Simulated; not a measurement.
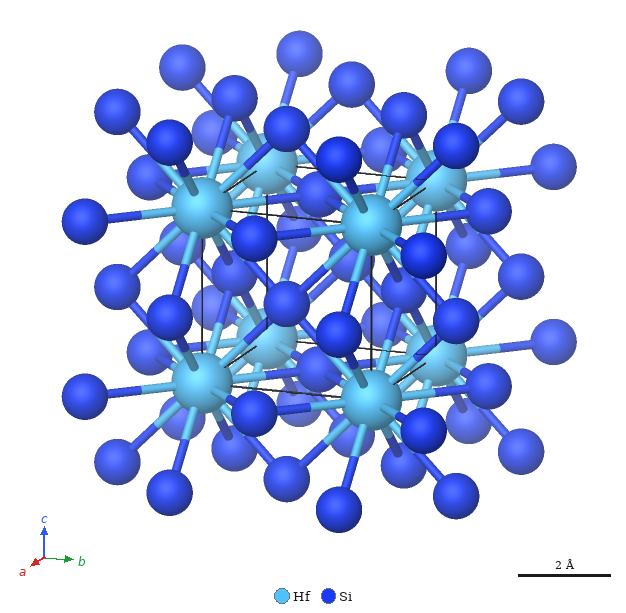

Structure drawing (ball-and-stick), viewed slightly off an axis. The frame is the conventional unit cell; atoms at its boundary are shown with their periodic copies. Neighbours across the faces are drawn wherever a bond reaches them.

HfSi3, Cu₃Au (L1₂) type, space group Pm-3m (No. 221), a = 3.974 Å, b = 3.974 Å, c = 3.974 Å, α = 90.00°, β = 90.00°, γ = 90.00°. The starting point was a structure type filled with these elements by a generator (whether the compound takes this form wasn't checked). The cell was then set to another volume. It went into a calculation with the program.

This one geometry was computed with an electronic-structure code (DFT, plane waves, PAW) at five levels of theory: PBE, PBE with spin-orbit coupling, r2SCAN, LDA and PBEsol.

### Which level gives the highest pressure at this volume, and what does that say about its equilibrium volume?

Highest: PBE (0.0 GPa) and PBE with spin-orbit coupling (-0.1 GPa), which points to the largest equilibrium volume. Lowest, with the smallest volume: LDA (-6.0 GPa). Levels within 0.5 GPa of each other can't be told apart.

### How does the band gap change with the level of theory?

All levels give a metal.

### Collect the results in a table.

| level | cutoff (eV) | k-mesh of the run's cell | gap (eV) | pressure (GPa) |
| --- | --- | --- | --- | --- |
| PBE | 420 | 8×8×8 | metal | 0.0 |
| PBE with spin-orbit coupling | 420 | 8×8×8 | metal | -0.1 |
| r2SCAN | 500 | 8×8×8 | metal | -2.8 |
| LDA | 420 | 8×8×8 | metal | -6.0 |
| PBEsol | 420 | 8×8×8 | metal | -3.7 |

Gaps are taken on the k-mesh, the band path or extra points of each run.

Wall time of the runs with 4 atoms in the input: PBE single point, 2.1 s; PBEsol single point, 2.5 s; LDA single point, 2.5 s; r2SCAN single point, 6.3 s; PBE single point with spin-orbit coupling, 20 s. They ran on 2 threads of Arm Neoverse V1. Launch command: `dft run input.yaml --threads 2 --pin off --max-ram 2662MiB --backend cpu --events-out ev --progress --plain --runs-dir out`. The times give a sense of scale, and aren't a controlled comparison. The hosts were shared, so the times are rough. The program was a development build.
